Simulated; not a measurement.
# Relaxation around I on the P site in InP

I on the P site in InP, a crystal with space group F4̄3m: neutral, in a supercell of 54 atoms. The atoms were relaxed with r²SCAN.

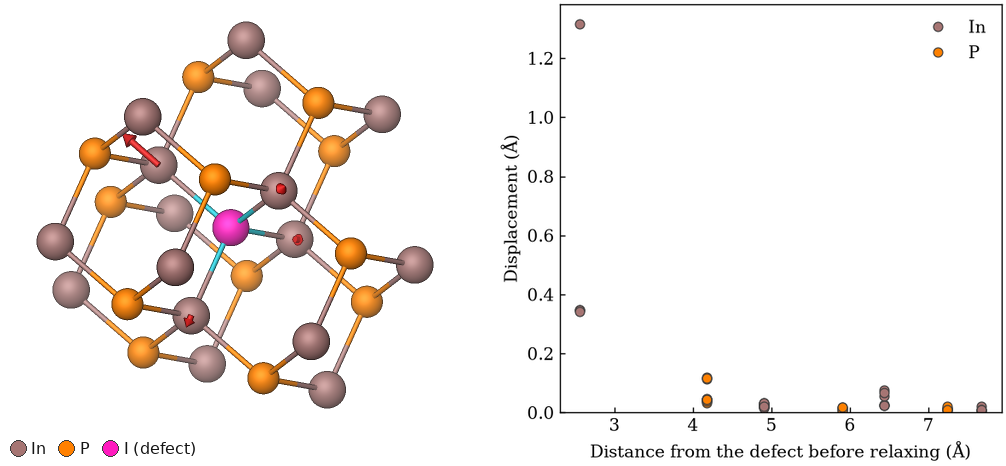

Left: the surroundings of the defect before relaxing, with arrows that show the displacements. Right: how far each other atom moves.

The nearest neighbours of the I atom are four In. Their distance from it grows from 2.56 to 3.15 Å on average. They don't all do so alike: afterwards they lie between 2.98 and 3.67 Å away. I itself leaves the site's centre by 0.21 Å. The largest displacement of another atom is 1.32 Å; beyond 6.3 Å, half the shortest distance between a defect and its periodic image, no atom moves by more than 0.08 Å.

Cost of the run (relaxation of atoms, r2SCAN, In27P26I, 54 atoms, k-mesh 2×2×2, cutoff 500 eV): 37 min of wall time on 4 threads of Arm Neoverse V1, shared host.
